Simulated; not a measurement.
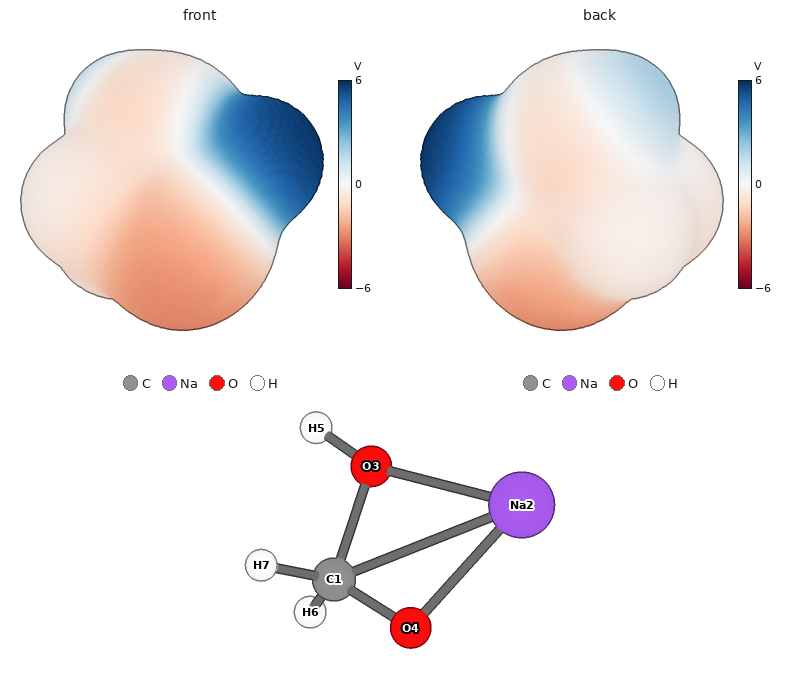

The picture shows: CH$_{3}$NaO$_{2}$. The electrostatic potential painted on the density surface at 0.002 e/bohr³, seen from the front and from behind; red is negative and blue positive. The bare structure is drawn below in the same view.

Geometry: PBE0-D3(BJ)/pcseg-1.

Level of theory: isolated molecule in a Gaussian basis; Kohn-Sham density functional theory, functional PBE0.

```xyz
7

C    -0.3720    1.6780    1.1346
Na   -1.0730    1.7940   -1.3911
O     0.5468    1.2616   -0.0430
O    -1.5074    2.0780    0.6431
H     1.4035    0.9569    0.2837
H     0.2356    2.4512    1.6659
H    -0.4047    0.7562    1.7657
```

### Describe the electrostatic potential map.

The most negative region (about −2.9 V) lies over O4, the most positive (about +5.8 V) over Na2. O4 is a likely acceptor of a hydrogen bond.

The run behind this (7 atoms in its input) needed 6.9 s on one thread of Intel Xeon Platinum 8488C (Sapphire Rapids). The host was shared with other jobs. The program was a development build.
